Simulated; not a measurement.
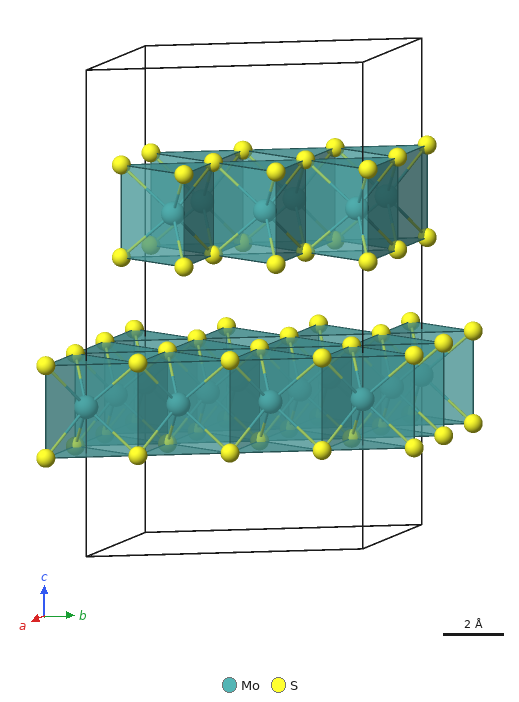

Fig. 1: The input geometry (polyhedral view of the 2 × 3 repeat of the cell, with the vacuum cut short, seen slightly off an axis; polyhedra are completed across the faces of the cell). An atom can appear more than once, as a periodic image.

## MoS$_{2}$: geometry relaxation (part 1 of 3)

System: MoS$_{2}$ (slab, 6 atoms in the cell).
Method: DFT PBE+D3(BJ), scalar-relativistic, plane waves, PAW, PAW set soft_1, no spin polarisation.

The input holds or restrains some coordinates. Forces given for the steps count only the free coordinates.

### The program's output
```
Engine: dft, aarch64-unknown-linux-gnu
Pseudopotentials: kind: paw
Pseudopotential: Mo, paw, valence charge 14, recommended cutoff 420 eV (normal), [file]
Pseudopotential: S, paw, valence charge 6, recommended cutoff 420 eV (normal), [file]
Functional definition: PBE
  parameter kappa = 0.804
  parameter beta = 0.06672455060314922
  exchange = pbe_x(kappa = kappa, mu = beta*pi^2/3)
  correlation = pbe_c(beta = beta)
Crystal: 6 atoms, lattice volume = 204.781 Å³
Basis set: ecut = 420 eV, 3943 PW (Γ), exchange–correlation on 48×48×320 points (8 copies of the dense FFT grid, shifted against one another)
Bands: 32, of which v1, the nominal top of the filled ones, is band 26 counted from 1 (25 counted from 0)
Symmetry: 2 space group operations
k-points: 25 of 81 (time reversal used)
Non-local potential: Mo, projectors of the file, l = 0: 3, l = 1: 2, l = 2: 2, l = 3: 1
Non-local potential: S, projectors of the file, l = 0: 2, l = 1: 2, l = 2: 1
PAW form: soft (Blöchl's): semilocal exchange-correlation on the pseudo side does not see the compensation charge
PAW one-centre angular grid: Mo, 590 points (default); XC on 64 Gauss nodes
PAW one-centre angular grid: S, 110 points (default); XC on 64 Gauss nodes
Initial density: superposition of atomic densities (neutral atoms: chi_scale 0, normalization atom)
Initial wavefunctions: pseudopotential atomic-orbital guess
Functional: x = pbe(κ = 0.804, μ = 0.2195149727645171), c = pbe(β = 0.06672455060314922)
SCF iter   1: F=—  HF=-13530.716878 eV  |F-HF|=—  |Δ(HF+E_count)|=         —  Δρ=6.38e-2  dr2=1.27e1  ethr=3.10e-3  p=-0.000 e·Å  D=-1.46e-6 V/Å  ΔV_dip=0.00 eV  dr2_dipole=6.09e-8  V_vac-E_F(+/−)=5.14/5.14 eV  ⟨swp⟩=11.2  Hψ=4973  notcnv=0
efield: sawtooth ramp at fractional position 0.8686 (placed from the atoms, in the widest stretch of the axis that holds none; the zero of the levels goes with the place), width 0.0400; the density the first Hamiltonian is built on has a dipole p = -0.000 e·Å; the dipole correction subtracts the counter field D = -1.46e-6 V/Å, which shifts the + side's vacuum level by +0.00 eV against the − side's; the planar-averaged density in the ramp window peaks in size at 2.1e-6 e/Å³
preconditioner: auto → none  [insulator: Δε(μ)=1.441 eV  Ē_g=8.640 eV  σ=0.050 eV  W_gap=1.00  n_scr=16 (ndim 8)  ℏωp=15.6 eV  f_vac=0.457  D(μ)=0.00/eV (n_scr^D=0)  ε∞_Penn≈4.2]
SCF iter   2: F=—  HF=-13533.871433 eV  |F-HF|=—  |Δ(HF+E_count)|=    3.15e0  Δρ=9.14e-2  dr2=4.87e1  ethr=3.10e-3  p=-0.000 e·Å  D=-1.66e-4 V/Å  ΔV_dip=0.00 eV  dr2_dipole=2.50e-5  V_vac-E_F(+/−)=7.54/7.54 eV  ⟨swp⟩=4.8  Hψ=2392  notcnv=0  defer=46  recentre
preconditioner: auto → LDOS  [metal: Δε(μ)=0.034 eV  Ē_g=7.147 eV  σ=0.050 eV  W_gap=0.37  n_scr=16 (ndim 8)  ℏωp=15.6 eV  f_vac=0.462  D(μ)=2.25/eV (n_scr^D=10)  β→1.0]
SCF iter   3: F=—  HF=-13528.474796 eV  |F-HF|=—  |Δ(HF+E_count)|=    5.40e0  Δρ=3.24e-2  dr2=3.44e0  ethr=3.10e-3  p=0.000 e·Å  D=2.79e-4 V/Å  ΔV_dip=-0.01 eV  dr2_dipole=9.26e-6  V_vac-E_F(+/−)=4.82/4.82 eV  ⟨swp⟩=4.4  Hψ=2289  notcnv=0  defer=34
SCF iter   4: F=—  HF=-13528.127332 eV  |F-HF|=—  |Δ(HF+E_count)|=   3.47e-1  Δρ=1.13e-2  dr2=3.27e0  ethr=3.10e-3  p=-0.003 e·Å  D=-2.70e-3 V/Å  ΔV_dip=0.06 eV  dr2_dipole=5.08e-4  V_vac-E_F(+/−)=5.89/5.82 eV  ⟨swp⟩=4.0  Hψ=1865  notcnv=0  defer=45
SCF iter   5: F=—  HF=-13527.868659 eV  |F-HF|=—  |Δ(HF+E_count)|=   2.59e-1  Δρ=6.05e-3  dr2=3.20e-1  ethr=3.10e-3  p=0.001 e·Å  D=7.45e-4 V/Å  ΔV_dip=-0.02 eV  dr2_dipole=5.72e-5  V_vac-E_F(+/−)=4.77/4.79 eV  ⟨swp⟩=3.6  Hψ=1520  notcnv=0  defer=42
SCF iter   6: F=—  HF=-13527.842799 eV  |F-HF|=—  |Δ(HF+E_count)|=   2.59e-2  Δρ=1.42e-3  dr2=1.61e-2  ethr=6.16e-4  p=-0.001 e·Å  D=-5.29e-4 V/Å  ΔV_dip=0.01 eV  dr2_dipole=1.62e-5  V_vac-E_F(+/−)=4.86/4.85 eV  ⟨swp⟩=2.9  Hψ=1171  notcnv=0  defer=38
SCF iter   7: F=—  HF=-13527.841662 eV  |F-HF|=—  |Δ(HF+E_count)|=   1.14e-3  Δρ=5.16e-4  dr2=1.80e-3  ethr=3.09e-5  p=0.003 e·Å  D=2.98e-3 V/Å  ΔV_dip=-0.07 eV  dr2_dipole=6.60e-4  V_vac-E_F(+/−)=4.85/4.93 eV  ⟨swp⟩=3.2  Hψ=1250  notcnv=0  defer=38
SCF iter   8: F=—  HF=-13527.841684 eV  |F-HF|=—  |Δ(HF+E_count)|=   2.21e-5  Δρ=3.72e-4  dr2=1.04e-3  ethr=3.46e-6  p=-0.003 e·Å  D=-2.36e-3 V/Å  ΔV_dip=0.06 eV  dr2_dipole=4.39e-4  V_vac-E_F(+/−)=4.91/4.85 eV  ⟨swp⟩=2.8  Hψ=1260  notcnv=0  defer=39
SCF iter   9: F=—  HF=-13527.841669 eV  |F-HF|=—  |Δ(HF+E_count)|=   1.54e-5  Δρ=2.59e-4  dr2=2.94e-4  ethr=2.01e-6  p=-0.000 e·Å  D=-1.55e-4 V/Å  ΔV_dip=0.00 eV  dr2_dipole=1.44e-6  V_vac-E_F(+/−)=4.88/4.87 eV  ⟨swp⟩=2.0  Hψ=1014  notcnv=0  defer=39
SCF iter  10: F=—  HF=-13527.841666 eV  |F-HF|=—  |Δ(HF+E_count)|=   3.23e-6  Δρ=1.18e-4  dr2=1.88e-5  ethr=5.66e-7  p=-0.000 e·Å  D=-7.23e-5 V/Å  ΔV_dip=0.00 eV  dr2_dipole=5.77e-7  V_vac-E_F(+/−)=4.87/4.87 eV  ⟨swp⟩=2.2  Hψ=1032  notcnv=0  defer=40
SCF iter  11: F=—  HF=-13527.841594 eV  |F-HF|=—  |Δ(HF+E_count)|=   7.16e-5  Δρ=5.57e-5  dr2=5.74e-6  ethr=3.61e-8  p=0.000 e·Å  D=6.71e-6 V/Å  ΔV_dip=-0.00 eV  dr2_dipole=1.47e-9  V_vac-E_F(+/−)=4.87/4.87 eV  ⟨swp⟩=2.2  Hψ=1260  notcnv=0  defer=39
SCF iter  12: F=—  HF=-13527.841601 eV  |F-HF|=—  |Δ(HF+E_count)|=   6.77e-6  Δρ=1.75e-5  dr2=6.98e-7  ethr=1.10e-8  p=0.000 e·Å  D=4.04e-6 V/Å  ΔV_dip=-0.00 eV  dr2_dipole=5.01e-9  V_vac-E_F(+/−)=4.87/4.87 eV  ⟨swp⟩=2.0  Hψ=1139  notcnv=0  defer=39
SCF iter  13: F=—  HF=-13527.841602 eV  |F-HF|=—  |Δ(HF+E_count)|=   6.24e-7  Δρ=9.64e-6  dr2=1.18e-6  ethr=4.33e-10  p=-0.000 e·Å  D=-1.11e-6 V/Å  ΔV_dip=0.00 eV  dr2_dipole=3.20e-10  V_vac-E_F(+/−)=4.87/4.87 eV  ⟨swp⟩=21.5  Hψ=7815  notcnv=0
iter 14 did not close the SCF: its close was put off until two iterations running show no level that it waits for move by more than its bar (scf_convergence_deferred on its scf_iter line)
SCF iter  14: F=-13527.841602 eV  HF=-13527.841602 eV  |F-HF|=2.86e-8  |Δ(HF+E_count)|=   7.08e-8  Δρ=2.95e-6  dr2=1.29e-8  ethr=4.33e-10  p=-0.000 e·Å  D=-4.24e-6 V/Å  ΔV_dip=0.00 eV  dr2_dipole=9.85e-11  V_vac-E_F(+/−)=4.87/4.87 eV  ⟨swp⟩=9.8  Hψ=6435  notcnv=0
SCF iter  15: F=-13527.841602 eV  HF=-13527.841602 eV  |F-HF|=1.35e-8  |Δ(HF+E_count)|=   1.71e-8  Δρ=1.30e-6  dr2=4.92e-9  ethr=2.48e-11  p=-0.000 e·Å  D=-3.61e-6 V/Å  ΔV_dip=0.00 eV  dr2_dipole=7.47e-11  V_vac-E_F(+/−)=4.87/4.87 eV  ⟨swp⟩=7.6  Hψ=5648  notcnv=0
SCF 1 converged in 15 iterations: F = -13527.841602 eV  dr2 = 4.92e-9
  greatest PAW one-centre occupation: 0.999 electrons in one spin orbital (limit 2), on the Mo atom at site 0 (counted from 0), in its partial waves of l = 0
relax step   1: F+E_penalty+E_count = -13527.84160154 eV  Δ(F+E_penalty+E_count) = +0.000e0 eV  max|allowed force component| = 5.079e-2 eV/Å  Δτ_max = 0.0000 Å  (15 SCF iters, dr2 threshold 2.25e-7 eV, accepted)
Initial density: handed on by an earlier stage of this run
Initial wavefunctions: those handed on with the density
iter 1 solved again at ethr=4.68e-4 eV; its pass at ethr=3.10e-3 eV (dr2=2.44e-1 eV) is discarded
SCF iter   1: F=—  HF=-13527.890903 eV  |F-HF|=—  |Δ(HF+E_count)|=         —  Δρ=1.28e-2  dr2=2.46e-1  ethr=4.68e-4  p=-0.000 e·Å  D=-2.09e-6 V/Å  ΔV_dip=0.00 eV  dr2_dipole=6.11e-3  V_vac-E_F(+/−)=4.80/4.80 eV  ⟨swp⟩=1.2  Hψ=3894  notcnv=0  defer=35
efield: sawtooth ramp at fractional position 0.8686 (handed on by an earlier solve), width 0.0400; the density the first Hamiltonian is built on has a dipole p = -0.000 e·Å; the dipole correction subtracts the counter field D = -2.09e-6 V/Å, which shifts the + side's vacuum level by +0.00 eV against the − side's; the planar-averaged density in the ramp window peaks in size at 3.8e-7 e/Å³
preconditioner: auto → none  [insulator: Δε(μ)=1.326 eV  Ē_g=7.786 eV  σ=0.050 eV  W_gap=1.00  n_scr=16 (ndim 8)  ℏωp=15.6 eV  f_vac=0.474  D(μ)=0.00/eV (n_scr^D=0)  ε∞_Penn≈5.0]
SCF iter   2: F=—  HF=-13527.932808 eV  |F-HF|=—  |Δ(HF+E_count)|=   4.19e-2  Δρ=7.37e-3  dr2=8.16e-1  ethr=4.68e-4  p=0.059 e·Å  D=5.20e-2 V/Å  ΔV_dip=-1.24 eV  dr2_dipole=1.83e-1  V_vac-E_F(+/−)=4.02/5.26 eV  ⟨swp⟩=4.2  Hψ=2244  notcnv=0  defer=32  recentre
SCF iter   3: F=—  HF=-13527.907111 eV  |F-HF|=—  |Δ(HF+E_count)|=   2.57e-2  Δρ=9.98e-3  dr2=5.52e-1  ethr=4.68e-4  p=-0.039 e·Å  D=-3.41e-2 V/Å  ΔV_dip=0.81 eV  dr2_dipole=1.18e-1  V_vac-E_F(+/−)=5.47/4.66 eV  ⟨swp⟩=4.0  Hψ=2220  notcnv=0  defer=34
SCF iter   4: F=—  HF=-13527.848033 eV  |F-HF|=—  |Δ(HF+E_count)|=   5.91e-2  Δρ=4.72e-3  dr2=2.54e-2  ethr=4.68e-4  p=0.007 e·Å  D=6.14e-3 V/Å  ΔV_dip=-0.15 eV  dr2_dipole=7.03e-4  V_vac-E_F(+/−)=4.69/4.84 eV  ⟨swp⟩=4.0  Hψ=2216  notcnv=0  defer=37
SCF iter   5: F=—  HF=-13527.847153 eV  |F-HF|=—  |Δ(HF+E_count)|=   8.80e-4  Δρ=2.00e-3  dr2=6.06e-3  ethr=4.89e-5  p=-0.003 e·Å  D=-2.34e-3 V/Å  ΔV_dip=0.06 eV  dr2_dipole=6.35e-4  V_vac-E_F(+/−)=4.81/4.76 eV  ⟨swp⟩=2.5  Hψ=1504  notcnv=0  defer=37
SCF iter   6: F=—  HF=-13527.847451 eV  |F-HF|=—  |Δ(HF+E_count)|=   2.98e-4  Δρ=1.24e-3  dr2=1.03e-2  ethr=1.17e-5  p=0.005 e·Å  D=4.72e-3 V/Å  ΔV_dip=-0.11 eV  dr2_dipole=1.74e-3  V_vac-E_F(+/−)=4.81/4.92 eV  ⟨swp⟩=2.8  Hψ=1346  notcnv=0  defer=37
SCF iter   7: F=—  HF=-13527.846524 eV  |F-HF|=—  |Δ(HF+E_count)|=   9.28e-4  Δρ=3.66e-4  dr2=2.66e-4  ethr=1.17e-5  p=0.000 e·Å  D=2.10e-4 V/Å  ΔV_dip=-0.00 eV  dr2_dipole=1.51e-5  V_vac-E_F(+/−)=4.81/4.82 eV  ⟨swp⟩=2.1  Hψ=1055  notcnv=0  defer=37
SCF iter   8: F=—  HF=-13527.846500 eV  |F-HF|=—  |Δ(HF+E_count)|=   2.35e-5  Δρ=1.84e-4  dr2=3.67e-5  ethr=5.12e-7  p=-0.000 e·Å  D=-1.19e-4 V/Å  ΔV_dip=0.00 eV  dr2_dipole=6.50e-8  V_vac-E_F(+/−)=4.81/4.81 eV  ⟨swp⟩=2.2  Hψ=1251  notcnv=0  defer=37
SCF iter   9: F=—  HF=-13527.846367 eV  |F-HF|=—  |Δ(HF+E_count)|=   1.33e-4  Δρ=5.46e-5  dr2=8.39e-6  ethr=7.06e-8  p=-0.000 e·Å  D=-6.68e-5 V/Å  ΔV_dip=0.00 eV  dr2_dipole=3.72e-7  V_vac-E_F(+/−)=4.81/4.80 eV  ⟨swp⟩=2.2  Hψ=1285  notcnv=0  defer=37
SCF iter  10: F=—  HF=-13527.846368 eV  |F-HF|=—  |Δ(HF+E_count)|=   1.30e-6  Δρ=5.06e-5  dr2=1.58e-5  ethr=1.61e-8  p=-0.000 e·Å  D=-6.58e-5 V/Å  ΔV_dip=0.00 eV  dr2_dipole=3.31e-8  V_vac-E_F(+/−)=4.81/4.80 eV  ⟨swp⟩=2.9  Hψ=1514  notcnv=0  defer=37
SCF iter  11: F=—  HF=-13527.846366 eV  |F-HF|=—  |Δ(HF+E_count)|=   1.89e-6  Δρ=1.72e-5  dr2=1.15e-6  ethr=1.61e-8  p=-0.000 e·Å  D=-5.62e-5 V/Å  ΔV_dip=0.00 eV  dr2_dipole=3.18e-9  V_vac-E_F(+/−)=4.81/4.80 eV  ⟨swp⟩=2.0  Hψ=1035  notcnv=0  defer=37
SCF iter  12: F=-13527.846366 eV  HF=-13527.846366 eV  |F-HF|=5.07e-8  |Δ(HF+E_count)|=   9.40e-8  Δρ=5.36e-6  dr2=7.06e-8  ethr=3.10e-10  p=-0.000 e·Å  D=-4.06e-5 V/Å  ΔV_dip=0.00 eV  dr2_dipole=3.88e-9  V_vac-E_F(+/−)=4.81/4.81 eV  ⟨swp⟩=18.1  Hψ=7687  notcnv=0
SCF 2 converged in 12 iterations: F = -13527.846366 eV  dr2 = 7.06e-8
  greatest PAW one-centre occupation: 0.999 electrons in one spin orbital (limit 2), on the Mo atom at site 3 (counted from 0), in its partial waves of l = 0
relax step   2: F+E_penalty+E_count = -13527.84636607 eV  Δ(F+E_penalty+E_count) = -4.765e-3 eV  max|allowed force component| = 9.516e-2 eV/Å  Δτ_max = 0.1950 Å  (12 SCF iters, dr2 threshold 1.61e-7 eV, accepted)
```

Cost: a run of the PBE+D3(BJ) relaxation behind this (6 atoms in its input) took 79 s of wall time on one thread of Intel Xeon Platinum 8488C (Sapphire Rapids), with a peak memory of 0.53 GiB. The command was `dft run input.yaml --threads 1 --pin off --max-ram 3072MiB --backend cpu --events-out ev --progress --plain --runs-dir out`. The host was shared, and the program was a development build.
